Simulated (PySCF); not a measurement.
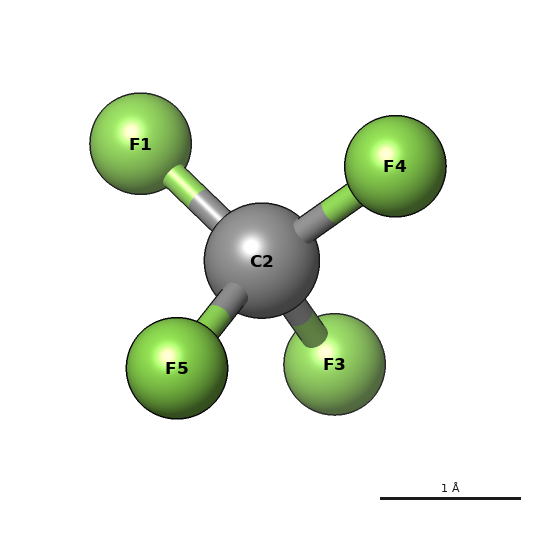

The computed structure is the end point of a PBE0-D3(BJ)/def2-SVP optimisation. No frequency run is at hand to confirm it as a minimum.

Give these bond angles: F1–C2–F3.

| angle | degrees |
| --- | --- |
| F1–C2–F3 | 109.4 |

The PBE0-D3(BJ)/def2-SVP geometry optimisation behind this (5 atoms in its input) took 9.7 s on one thread (processor not recorded).
